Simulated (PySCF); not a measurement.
# C5H11NO2Si2 (SMILES C[SiH2]N([SiH3])CC#CC(=O)O): what the fields show

```xyz
21

C    -1.8006   -1.3819   -0.3413
Si   -1.9594    0.0108    0.9329
N    -0.7643    1.2708    0.7140
Si   -0.7706    2.3555   -0.6411
C     0.5031    1.1106    1.4008
C     1.3338    0.1095    0.7687
C     1.9335   -0.7493    0.1740
C     2.5746   -1.8155   -0.5396
O     1.9842   -2.6597   -1.1644
O     3.9100   -1.7737   -0.4359
H    -1.9788   -1.0073   -1.3461
H    -0.8097   -1.8286   -0.3324
H    -2.5215   -2.1715   -0.1522
H    -3.2509    0.6927    0.8235
H    -1.7463   -0.4811    2.3005
H    -2.1732    2.5944   -0.9567
H    -0.0932    3.5709   -0.1759
H    -0.0491    1.8161   -1.8001
H     1.0412    2.0644    1.4158
H     0.3263    0.8016    2.4378
H     4.3020   -2.5117   -0.9283
```

Geometry: GFN2-xTB.

These are results of PBE0/pcSseg-1, SCF density, gas phase, non-relativistic in PySCF 2.14.0, not measurements.

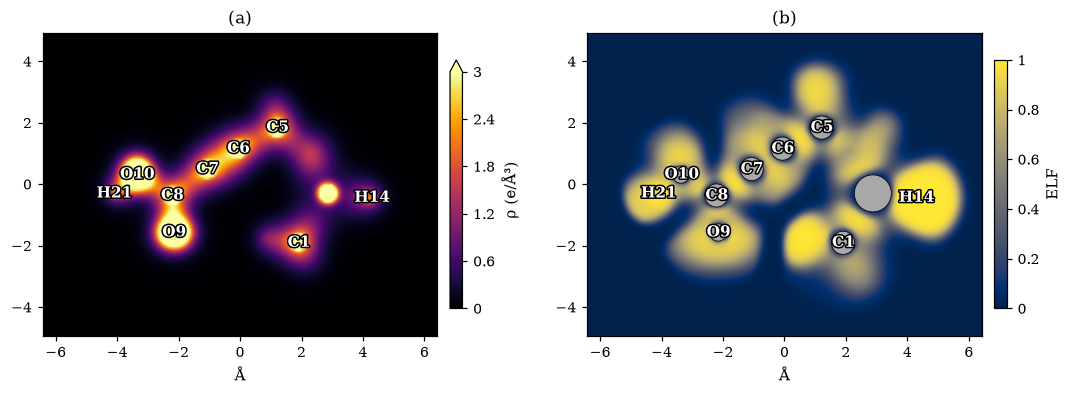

Figure 1. (a) total electron density; (b) ELF on the plane of atoms C7, C8 and O10. Grey discs cover the atomic cores in the ELF map.

### Describe what can be read from this map.

- Atoms in the plane: C, O and H.
- C–C (1.20 Å): ρ at the midpoint is about 2.7 e/Å³; the ELF peaks at about 0.85 between the atoms: a short, multiple covalent bond.
- C–O (1.20 Å): ρ is about 3.3 e/Å³ halfway; the ELF peaks at about 0.85 between the atoms (a short, multiple covalent bond).
- O–H (0.97 Å): the density is about 3.7 e/Å³ at the midpoint; the ELF climbs to about 1 towards the hydrogen, as it does in any bond to H (an ordinary covalent bond to hydrogen).
- C–O (1.34 Å): ρ at the midpoint is about 2.5 e/Å³; the ELF peaks at about 0.90 between the atoms; a shared but strongly polarised pair.
- The ELF also peaks beside O9 and O10, away from the bonds: lone-pair regions.

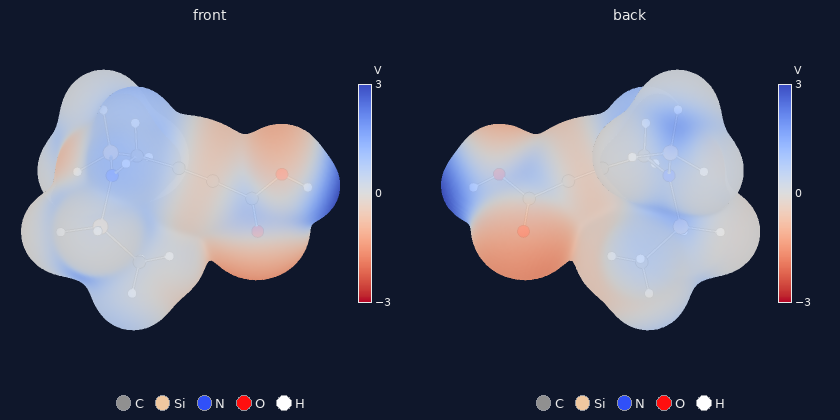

Figure 2. The electrostatic potential painted on the density surface at 0.002 e/bohr³, seen from the front and from behind; red is negative and blue positive.

### Describe the electrostatic potential map.

The most negative region (about −1.6 V) lies over O9, the most positive (about +2.7 V) over H21. O9 is a likely acceptor of a hydrogen bond.

Cost: the PBE0/pcSseg-1 NMR shielding run behind this (21 atoms in its input) took 2.2 min (wall time) on one thread of Arm Neoverse N1, with a peak memory of 1.1 GiB. The host was shared with other jobs.
